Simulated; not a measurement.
# SiC/AlN/ZrB2: a contact from a semiconductor to a metal, part 2 of 6

Wanted: barrier heights, local density of states and T(E) for SiC/AlN/ZrB2. The semiconductor is SiC zinc blende(111), undoped, with its far face capped by hydrogen, and the metal is ZrB2 AlB2(0001), with AlN zinc blende(111) between them (whole bilayers). After relaxation the nearest pair at the metal is Zr–Al at 3.28 Å, at a slant. The common net has a side of 3.104 Å, which strains the semiconductor by +0.2 %, the layer between by -0.2 % and the metal by -2.4 %, against typed lattice constants near PBE's. The first steps treat the bulk crystals alone.

PBE DFT, plane waves, PAW files (the session's first sound run).

So far: Starting point; The strained electrode, 6 atoms, electrode SiC zinc blende(111).

## 3. Layer spacing of the electrode, 3 atoms, electrode ZrB2 AlB2(0001)

System of this step: ZrB2. Symmetry: P6/mmm, No. 191, hexagonal system. Conventional cell: a = 3.104 Å, b = 3.104 Å, c = 3.609 Å, α = 90.00°, β = 90.00°, γ = 120.00°. Zr has 12 B at 2.54 Å nearest. Nearest to B lie 3 B at 1.79 Å and 6 Zr at 2.54 Å. Farther neighbours are not listed.

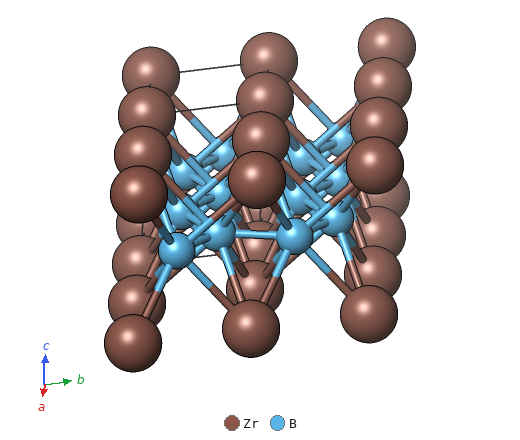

The cell of this step (zirconium brown, boron blue). 3×2×1 cells are drawn. Some periodic images of atoms are drawn too.

The electrode is held to the junction's net and relaxed along the normal; its spacing is used for the ideal lead layers.

input.yaml

```yaml
crystal:
  lattice:
    - [3.104, 0.0, 0.0]
    - [-1.552, 2.6881428533, 0.0]
    - [0.0, 0.0, 3.6093899371]
  atoms:
    - { symbol: Zr, position: [0.0, 0.0, 0.0] }
    - { symbol: B, position: [0.3333333333, 0.6666666667, 0.5] }
    - { symbol: B, position: [0.6666666667, 0.3333333333, 0.5] }
kpoints:
  mp_grid: { grid: [12, 12, 9] }
scf:
  occupations: { method: fermi_dirac, width: 0.1 }
  max_iter: 150
hamiltonian:
  xc: pbe
relax:
  f_tol: 0.01
  max_steps: 40
  cell: { fix: [a, b, angles] }
```

Run with:

```sh
$ dft run input.yaml --threads 4 --pin off --max-ram 16384MiB --backend cpu --events-out ev --progress --plain --runs-dir out
```

Numbers of over 12 decimals in the logs are rounded to 6 here.

The log of the run:

```text
[...]
Crystal: 3 atoms, lattice volume = 30.117 Å³
Basis set: ecut = 420 eV, 565 PW (Γ), exchange–correlation on 48×48×50 points (8 copies of the dense FFT grid, shifted against one another)
Bands: 13, of which v1, the nominal top of the filled ones, is band 9 counted from 1 (8 counted from 0)
Symmetry: 24 space group operations
[...]
k-points: 95 of 1296
[...]
SCF iter   1: F=—  HF=-4498.676583 eV  |F-HF|=—  |Δ(HF+E_count)|=         —  Δρ=1.20e-3  dr2=1.98e-4  ethr=1.77e-3  ⟨swp⟩=4.8  Hψ=6023  notcnv=0
[...]
SCF iter   6: F=-4498.676581 eV  HF=-4498.676581 eV  |F-HF|=2.59e-9  |Δ(HF+E_count)|=   8.23e-9  Δρ=4.02e-6  dr2=3.38e-9  ethr=1.79e-10  ⟨swp⟩=1.3  Hψ=3772  notcnv=0
SCF 1 converged in 6 iterations: F = -4498.676581 eV  dr2 = 3.38e-9
[...]
relax step   1: F+E_penalty+E_count = -4498.67658144 eV  Δ(F+E_penalty+E_count) = +0.000e0 eV  max|allowed force component| = 1.419e-16 eV/Å  Δτ_max = 0.0000 Å  P = +6.738 GPa  Ω = 30.117 Å³  fix = [a, b, alpha, beta, gamma]  reactions: a +11.655, b +11.655 GPa  (6 SCF iters, dr2 threshold 1.00e-7 eV, accepted)
Crystal: 3 atoms, lattice volume = 29.745 Å³
Basis set: ecut = 420 eV, 563 PW (Γ), exchange–correlation on 48×48×50 points (8 copies of the dense FFT grid, shifted against one another)
[...]
SCF iter   6: F=-4498.677714 eV  HF=-4498.677714 eV  |F-HF|=3.64e-12  |Δ(HF+E_count)|=  4.00e-11  Δρ=2.42e-7  dr2=1.29e-11  ethr=1.27e-12  ⟨swp⟩=1.0  Hψ=3622  notcnv=0
SCF 2 converged in 6 iterations: F = -4498.677714 eV  dr2 = 1.29e-11
relax step   2: F+E_penalty+E_count = -4498.67771367 eV  Δ(F+E_penalty+E_count) = -1.132e-3 eV  max|allowed force component| = 1.665e-16 eV/Å  Δτ_max = 0.0000 Å  P = +9.814 GPa  Ω = 29.745 Å³  energy of the carried Pulay correction = +4.955e-4 eV  fix = [a, b, alpha, beta, gamma]  reactions: a +13.412, b +13.412 GPa  (6 SCF iters, dr2 threshold 3.00e-7 eV, accepted)
Crystal: 3 atoms, lattice volume = 29.915 Å³
[...]
SCF iter   6: F=-4498.678841 eV  HF=-4498.678841 eV  |F-HF|=9.09e-13  |Δ(HF+E_count)|=  1.46e-11  Δρ=1.06e-7  dr2=2.94e-12  ethr=1.00e-12  ⟨swp⟩=1.0  Hψ=2911  notcnv=0
SCF 3 converged in 6 iterations: F = -4498.678841 eV  dr2 = 2.94e-12
relax step   3: F+E_penalty+E_count = -4498.67884067 eV  Δ(F+E_penalty+E_count) = -1.127e-3 eV  max|allowed force component| = 4.996e-16 eV/Å  Δτ_max = 0.0000 Å  P = +8.375 GPa  Ω = 29.915 Å³  energy of the carried Pulay correction = +2.676e-4 eV  fix = [a, b, alpha, beta, gamma]  reactions: a +12.590, b +12.590 GPa  (6 SCF iters, dr2 threshold 3.00e-7 eV, accepted)
[...]
relax step   4: F+E_penalty+E_count = -4498.67884587 eV  Δ(F+E_penalty+E_count) = -5.197e-6 eV  max|allowed force component| = 5.181e-16 eV/Å  Δτ_max = 0.0000 Å  P = +8.404 GPa  Ω = 29.912 Å³  energy of the carried Pulay correction = +2.723e-4 eV  fix = [a, b, alpha, beta, gamma]  reactions: a +12.606, b +12.606 GPa  (6 SCF iters, dr2 threshold 7.34e-9 eV, accepted)
Basis set: ecut = 420 eV, 563 PW (Γ), exchange–correlation on 48×48×48 points (8 copies of the dense FFT grid, shifted against one another)
[...]
SCF iter   8: F=-4498.678583 eV  HF=-4498.678583 eV  |F-HF|=3.64e-12  |Δ(HF+E_count)|=  9.09e-13  Δρ=2.32e-10  dr2=1.75e-17  ethr=1.00e-12  ⟨swp⟩=2.0  Hψ=3203  notcnv=0
SCF 5 converged in 8 iterations: F = -4498.678583 eV  dr2 = 1.75e-17
relax step   5: F+E_penalty+E_count = -4498.67858313 eV  Δ(F+E_penalty+E_count) = +2.627e-4 eV  max|allowed force component| = 5.181e-16 eV/Å  Δτ_max = 0.0000 Å  P = +8.394 GPa  Ω = 29.912 Å³  fix = [a, b, alpha, beta, gamma]  reactions: a +12.601, b +12.601 GPa  stress off target by 1.97e-2 GPa on what of the cell is left free  SCF on the basis re-selected at this cell (its energy is not comparable with the rows above)  (8 SCF iters)
[...]
SCF converged after 8 iterations
Free energy (F): -4498.678583 eV
[...]
Internal energy: -4498.670673 eV  (E = F + TS)
E sigma→0 (E₀):  -4498.674628 eV
Entropy (-TS):   -0.007910 eV (-2.637 meV/atom)
Fermi energy:    16.266396 eV
[...]
--- Stress (GPa, compression-positive) ---
       12.601044       0.000000       0.000000
        0.000000      12.601044       0.000000
        0.000000       0.000000      -0.019746
  P = ⅓ Tr σ = 8.3941 GPa (83.941 kbar)
--- Relaxed structure (4 steps of the walk, 4 accepted, 1 SCFs on fresh bases) ---
[...]
cell:  # Å, volume = 29.9120 Å³
    - [3.104000, 0, 0.0]
    - [-1.552000, 2.688143, 0.0]
    - [0.0, 0.0, 3.584854]
  atoms:
    - { symbol: Zr, position: [0, 0, 0.0] }
    - { symbol: B, position: [0.333333, 0.666667, 0.500000] }
    - { symbol: B, position: [0.666667, 0.333333, 0.500000] }
```

It took 3.1 s on 4 threads of Arm Neoverse V2, shared host; peak memory 0.35 GiB; 9.3 s of CPU time.

The steps of the relaxation:

```csv
step,energy less that of the first step (eV),largest force component (eV/Å),pressure (GPa),volume (Å³)
1,0.0000,0.0000,6.74,30.12
2,-0.0011,0.0000,9.81,29.75
3,-0.0023,0.0000,8.38,29.92
4,-0.0023,0.0000,8.40,29.91
5*,-0.0020,0.0000,8.39,29.91
```

Relaxation steps marked * repeat the geometry before them on a plane-wave basis chosen anew for their cell, so energy and pressure can jump there.

Forces are held to the 24 operations that the run works with; a distortion that breaks them can't arise in this run.

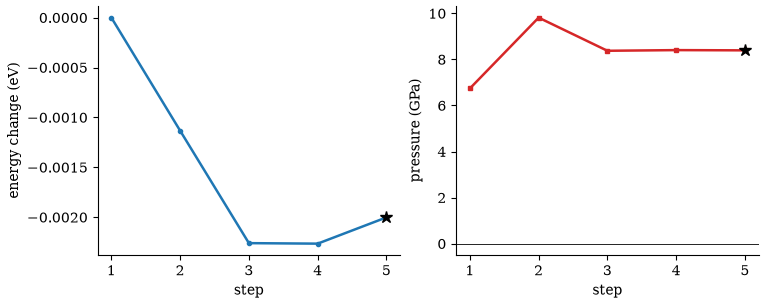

Energy and pressure along the relaxation. Stars mark steps on a basis chosen anew.

```csv
"conventional cell, symmetrised",before,after,change
a (Å),3.104,3.104,-0.0 %
b (Å),3.104,3.104,-0.0 %
c (Å),3.609,3.585,-0.7 %
volume (Å³/atom),10.04,9.97,-0.7 %
```

Final coordinates:

```cif
data_structure
_symmetry_space_group_name_H-M 'P 1'
_symmetry_Int_Tables_number 1
_cell_length_a 3.1040
_cell_length_b 3.1040
_cell_length_c 3.5849
_cell_angle_alpha 90.000
_cell_angle_beta 90.000
_cell_angle_gamma 120.000
_cell_volume 29.91
loop_
_atom_site_label
_atom_site_type_symbol
_atom_site_fract_x
_atom_site_fract_y
_atom_site_fract_z
_atom_site_occupancy
Zr1 Zr 0.00000 0.00000 0.00000 1
B2 B 0.33333 0.66667 0.50000 1
B3 B 0.66667 0.33333 0.50000 1
```

Numbers from this step:

```
free energy  : -4498.6786 eV
Fermi energy : 16.27 eV
pressure     : 8.394 GPa
```

(Continued in part 3 of 6.)

[Logs are printed without paths, hosts, clocks, repeated set-up lines and the standing remarks that a program may print on its own settings, such as how far it seeks lower states.]

[Hosts, paths, dates, database ids (printed as entryN), source tags and the programs' standing remarks are cut or masked in the printed files.]
